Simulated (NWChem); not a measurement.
**Run report: C$_{5}$H$_{6}$O, energy and gradient calculation**

System: C$_{5}$H$_{6}$O, SMILES C#CCOC=C.
Method: BP86/def2-SVPD, RKS (NWChem 7.3.0).

The geometry comes from this level: PBE0-D4/def2-TZVP.

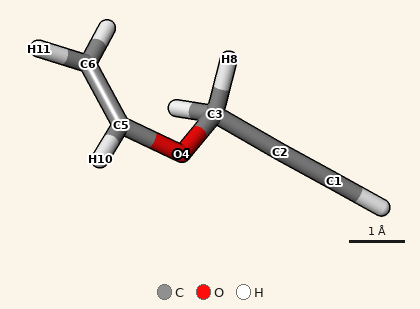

The input geometry (stick view, seen at a tilt; atoms are numbered from 1 in the order of the input). Bond lengths as drawn: C–C 1.20 to 1.45 Å, C–H 1.06 to 1.10 Å and C–O 1.35 to 1.41 Å.

**Input**
```
start run
memory total 2200 mb
geometry units angstroms noautosym nocenter noautoz
  C    -2.368800    2.087500    0.566200
  C    -1.516300    1.250500    0.471600
  C    -0.496600    0.222300    0.394100
  O     0.235700    0.372000   -0.804900
  C     1.220700   -0.524500   -1.002100
  C     1.589000   -1.528500   -0.212400
  H    -3.123700    2.833900    0.643300
  H     0.178900    0.298500    1.256600
  H    -0.963000   -0.771400    0.426100
  H     1.718200   -0.324000   -1.944500
  H     2.408800   -2.158700   -0.527000
  H     1.117100   -1.757700    0.733100
end
basis spherical bse
  * library def2-SVPD
end
dft
  xc becke88 perdew86
  grid fine
  convergence energy 1e-08
  iterations 100
  mulliken
  print low
end
task dft gradient
```

Run on 1 thread of AMD EPYC (Zen 4), 16 GiB of memory available, shared host.

Run as:
```bash
nwchem run.nw > run.out
```

**What the program printed**
```
Northwest Computational Chemistry Package (NWChem) 7.3.0
             --------------------------------------------------------

           Job information
           ---------------

    nwchem branch   = 7.3.0
    use scalapack   = T
    input           = run.nw
    prefix          = run.
    data base       = ./run.db
    status          = startup
    nproc           =        1

           Memory information
           ------------------

    heap     =     72089596 doubles =      550.0 Mbytes
    stack    =     72089601 doubles =      550.0 Mbytes
    global   =    144179200 doubles =     1100.0 Mbytes (distinct from heap & stack)
    total    =    288358397 doubles =     2200.0 Mbytes
    verify   = yes
    hardfail = no

           Directory information
           ---------------------

  0 permanent = .
  0 scratch   = .

                                NWChem Input Module
                                -------------------

 Scaling coordinates for geometry "geometry" by  1.889725989
 (inverse scale =  0.529177249)

                             Geometry "geometry" -> ""
                             -------------------------

 Output coordinates in angstroms (scale by  1.889725989 to convert to a.u.)

  No.       Tag          Charge          X              Y              Z
 ---- ---------------- ---------- -------------- -------------- --------------
    1 C                    6.0000    -2.36880000     2.08750000     0.56620000
    2 C                    6.0000    -1.51630000     1.25050000     0.47160000
    3 C                    6.0000    -0.49660000     0.22230000     0.39410000
    4 O                    8.0000     0.23570000     0.37200000    -0.80490000
    5 C                    6.0000     1.22070000    -0.52450000    -1.00210000
    6 C                    6.0000     1.58900000    -1.52850000    -0.21240000
    7 H                    1.0000    -3.12370000     2.83390000     0.64330000
    8 H                    1.0000     0.17890000     0.29850000     1.25660000
    9 H                    1.0000    -0.96300000    -0.77140000     0.42610000
   10 H                    1.0000     1.71820000    -0.32400000    -1.94450000
   11 H                    1.0000     2.40880000    -2.15870000    -0.52700000
   12 H                    1.0000     1.11710000    -1.75770000     0.73310000

      Atomic Mass
      -----------

      C                 12.000000
      O                 15.994910
      H                  1.007825

 Effective nuclear repulsion energy (a.u.)     203.1161770934

            Nuclear Dipole moment (a.u.)
            ----------------------------
        X                 Y               Z
 ---------------- ---------------- ----------------
   -11.7353873617    19.1625774146    -8.5929620153

            XYZ format geometry
            -------------------
    12
 geometry
 C                    -2.36880000     2.08750000     0.56620000
 C                    -1.51630000     1.25050000     0.47160000
 C                    -0.49660000     0.22230000     0.39410000
 O                     0.23570000     0.37200000    -0.80490000
 C                     1.22070000    -0.52450000    -1.00210000
 C                     1.58900000    -1.52850000    -0.21240000
 H                    -3.12370000     2.83390000     0.64330000
 H                     0.17890000     0.29850000     1.25660000
 H                    -0.96300000    -0.77140000     0.42610000
 H                     1.71820000    -0.32400000    -1.94450000
 H                     2.40880000    -2.15870000    -0.52700000
 H                     1.11710000    -1.75770000     0.73310000

 ==============================================================================
                                internuclear distances
 ------------------------------------------------------------------------------
       center one      |      center two      | atomic units |  angstroms
 ------------------------------------------------------------------------------
    2 C                |   1 C                |     2.26474  |     1.19845
    3 C                |   2 C                |     2.74042  |     1.45017
    4 O                |   3 C                |     2.66999  |     1.41290
    5 C                |   4 O                |     2.54435  |     1.34641
    6 C                |   5 C                |     2.51219  |     1.32939
    7 H                |   1 C                |     2.01141  |     1.06439
    8 H                |   3 C                |     2.07527  |     1.09819
    9 H                |   3 C                |     2.07525  |     1.09818
   10 H                |   5 C                |     2.04913  |     1.08435
   11 H                |   6 C                |     2.04248  |     1.08083
   12 H                |   6 C                |     2.04335  |     1.08129
 ------------------------------------------------------------------------------
                         number of included internuclear distances:         11
 ==============================================================================

 ==============================================================================
                                 internuclear angles
 ------------------------------------------------------------------------------
        center 1       |       center 2       |       center 3       |  degrees
 ------------------------------------------------------------------------------
    2 C                |   1 C                |   7 H                |   179.58
    1 C                |   2 C                |   3 C                |   178.35
    2 C                |   3 C                |   4 O                |   109.55
    2 C                |   3 C                |   8 H                |   109.96
    2 C                |   3 C                |   9 H                |   109.96
    4 O                |   3 C                |   8 H                |   109.90
    4 O                |   3 C                |   9 H                |   109.92
    8 H                |   3 C                |   9 H                |   107.53
    3 C                |   4 O                |   5 C                |   115.65
    4 O                |   5 C                |   6 C                |   128.21
    4 O                |   5 C                |  10 H                |   109.87
    6 C                |   5 C                |  10 H                |   121.92
    5 C                |   6 C                |  11 H                |   118.53
    5 C                |   6 C                |  12 H                |   123.96
   11 H                |   6 C                |  12 H                |   117.51
 ------------------------------------------------------------------------------
                            number of included internuclear angles:         15
 ==============================================================================

 Summary of "ao basis" -> "" (spherical)
 ------------------------------------------------------------------------------
       Tag                 Description            Shells   Functions and Types
 ---------------- ------------------------------  ------  ---------------------
 *                         def2-SVPD                  on all atoms

  perdew86 is a nonlocal functional; adding perdew81 local functional.

                                 NWChem DFT Module
                                 -----------------

                      Basis "ao basis" -> "ao basis" (spherical)
                      -----
  [basis functions not shown]

 Summary of "ao basis" -> "ao basis" (spherical)
 ------------------------------------------------------------------------------
       Tag                 Description            Shells   Functions and Types
 ---------------- ------------------------------  ------  ---------------------
 C                         def2-SVPD                 8       20   4s2p2d
 O                         def2-SVPD                 9       23   4s3p2d
 H                         def2-SVPD                 4        8   2s2p

  Caching 1-el integrals
   Time after variat. SCF:      0.6

     ---------------------------------------------
      Total Density - Mulliken Population Analysis
     ---------------------------------------------

    Atom       Charge   Shell Charges
 -----------   ------   -------------------------------------------------------
    1 C    6     7.46   1.99  1.00  1.97  0.04  1.98  0.48  0.03 -0.04
    2 C    6     4.83   1.99  1.00  0.00 -0.13  1.94 -0.03  0.04  0.00
    3 C    6     5.41   1.99  0.94 -0.22  0.12  1.80  0.87  0.06 -0.13
    4 O    8     8.84   1.99  1.10  0.68  0.03  2.92  1.92  0.07  0.01  0.12
    5 C    6     5.51   1.99  0.96  0.04 -0.01  1.76  0.42  0.07  0.28
    6 C    6     6.13   1.99  1.00  0.19 -0.10  2.12  0.81  0.02  0.10
    7 H    1     0.98   0.64  0.30  0.03  0.01
    8 H    1     0.88   0.70  0.13  0.02  0.04
    9 H    1     0.88   0.70  0.13  0.02  0.04
   10 H    1     1.19   0.71  0.46  0.02 -0.00
   11 H    1     1.04   0.68  0.32  0.03  0.02
   12 H    1     0.85   0.68  0.13  0.03  0.02
   Time prior to 1st pass:      0.6

           Memory utilization after 1st SCF pass:
           Heap Space remaining (MW):       36.44            36436980
          Stack Space remaining (MW):       72.09            72088412

   convergence    iter        energy       DeltaE   RMS-Dens  Diis-err    time
 ---------------- ----- ----------------- --------- --------- ---------  ------
 d= 0,ls=0.0,diis     1   -268.9775817263 -4.72D+02  3.88D-02  7.57D-01     5.9
 d= 0,ls=0.0,diis     2   -268.9590649838  1.85D-02  7.98D-03  9.00D-01    10.9
 d= 0,ls=0.0,diis     3   -269.0322103650 -7.31D-02  4.36D-03  2.30D-01    16.1
 d= 0,ls=0.0,diis     4   -269.0465118891 -1.43D-02  1.74D-03  1.20D-01    21.3
 d= 0,ls=0.0,diis     5   -269.0613717290 -1.49D-02  4.37D-04  3.70D-03    26.5
  Resetting Diis
 d= 0,ls=0.0,diis     6   -269.0617211967 -3.49D-04  1.79D-04  5.11D-04    31.7
 d= 0,ls=0.0,diis     7   -269.0617811038 -5.99D-05  8.37D-05  2.81D-05    36.8
 d= 0,ls=0.0,diis     8   -269.0617600704  2.10D-05  6.43D-05  2.01D-04    42.1
 d= 0,ls=0.0,diis     9   -269.0617843842 -2.43D-05  6.72D-06  6.11D-07    47.4
 d= 0,ls=0.0,diis    10   -269.0617844072 -2.30D-08  2.21D-06  1.44D-07    52.7
 d= 0,ls=0.0,diis    11   -269.0617844259 -1.86D-08  8.49D-07  1.18D-08    57.9
 d= 0,ls=0.0,diis    12   -269.0617844273 -1.41D-09  1.90D-07  5.11D-10    63.1

         Total DFT energy =     -269.061784427274
      One electron energy =     -764.880467156980
           Coulomb energy =      330.503666361743
    Exchange-Corr. energy =      -37.801160725469
 Nuclear repulsion energy =      203.116177093431

 Numeric. integr. density =       44.000004080228

     Total iterative time =     62.4s

     ---------------------------------------------
      Total Density - Mulliken Population Analysis
     ---------------------------------------------

    Atom       Charge   Shell Charges
 -----------   ------   -------------------------------------------------------
    1 C    6     7.80   1.98  0.94  2.57  0.06  2.06  0.23  0.02 -0.06
    2 C    6     4.40   1.98  0.95 -0.04 -0.12  2.08 -0.56  0.03  0.08
    3 C    6     5.34   1.98  0.96 -0.41  0.14  2.12  0.48  0.06  0.01
    4 O    8     8.48   1.99  1.10  0.67 -0.02  2.88  1.63  0.06  0.02  0.15
    5 C    6     5.63   1.98  0.96 -0.06 -0.03  2.07  0.25  0.07  0.39
    6 C    6     5.57   1.98  0.93  0.20 -0.13  2.14  0.37  0.02  0.06
    7 H    1     1.08   0.75  0.30  0.03 -0.00
    8 H    1     0.98   0.76  0.20  0.02  0.00
    9 H    1     0.98   0.76  0.20  0.02  0.00
   10 H    1     1.43   0.78  0.63  0.02  0.01
   11 H    1     1.28   0.77  0.49  0.02 -0.00
   12 H    1     1.01   0.76  0.24  0.02 -0.02

     -------------------------------------------
      Total Density - Lowdin Population Analysis
     -------------------------------------------

    Atom       Charge   Shell Charges
 -----------   ------   -------------------------------------------------------
    1 C    6     5.80   1.97  0.54  0.25  0.13  1.79  0.93  0.05  0.15
    2 C    6     6.03   1.97  0.52  0.20  0.11  1.81  0.89  0.07  0.47
    3 C    6     5.97   1.96  0.43  0.17  0.11  1.78  0.78  0.14  0.59
    4 O    8     8.33   1.97  0.83  0.40  0.11  2.70  1.52  0.25  0.03  0.52
    5 C    6     5.98   1.96  0.46  0.18  0.11  1.76  0.78  0.15  0.58
    6 C    6     5.84   1.96  0.48  0.21  0.11  1.83  0.92  0.06  0.26
    7 H    1     1.08   0.57  0.22  0.07  0.22
    8 H    1     0.95   0.55  0.15  0.06  0.19
    9 H    1     0.95   0.55  0.15  0.06  0.19
   10 H    1     0.98   0.56  0.18  0.06  0.18
   11 H    1     1.04   0.56  0.19  0.06  0.22
   12 H    1     1.05   0.56  0.18  0.06  0.24

                         DFT ENERGY GRADIENTS

    atom               coordinates                        gradient
                 x          y          z           x          y          z
   1 C      -4.476383   3.944803   1.069963    0.025174  -0.024462  -0.003111
   2 C      -2.865392   2.363102   0.891195   -0.026466   0.026302   0.002504
   3 C      -0.938438   0.420086   0.744741    0.005415  -0.005005  -0.001074
   4 O       0.445408   0.702978  -1.521040    0.002057  -0.007916   0.007432
   5 C       2.306789  -0.991161  -1.893694    0.000655  -0.007821   0.009166
   6 C       3.002775  -2.888446  -0.401378   -0.003705   0.009954  -0.007730
   7 H      -5.902937   5.355294   1.215661    0.008549  -0.008488  -0.000821
   8 H       0.338072   0.564083   2.374630   -0.006634  -0.000260  -0.008516
   9 H      -1.819806  -1.457735   0.805212    0.004199   0.009937  -0.000581
  10 H       3.246927  -0.612271  -3.674572   -0.005206  -0.001933   0.009689
  11 H       4.551972  -4.079351  -0.995886   -0.008268   0.006578   0.002844
  12 H       2.111013  -3.321571   1.385358    0.004230   0.003114  -0.009801

 Task  times  cpu:       78.4s     wall:       78.4s
 Total times  cpu:       78.5s     wall:       78.5s
```

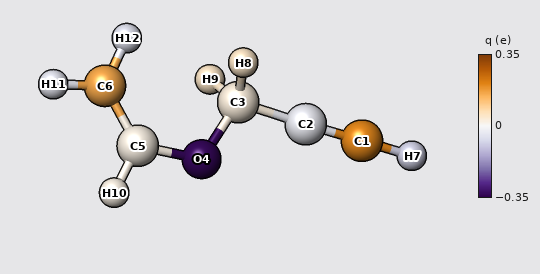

Löwdin charges, as the colour of each atom (ball-and-stick view, seen at a tilt; atoms are numbered from 1 in the order of the input). By element: C −0.03 to +0.20, O −0.33 and H −0.08 to +0.05 e.

**Results in brief**

| quantity | value |
| --- | --- |
| outcome | converged |
| total energy | −269.061784 hartree |
| largest force | 1.923 eV/Å |
| wall time | 79 s |
| peak memory | 0.13 GiB |
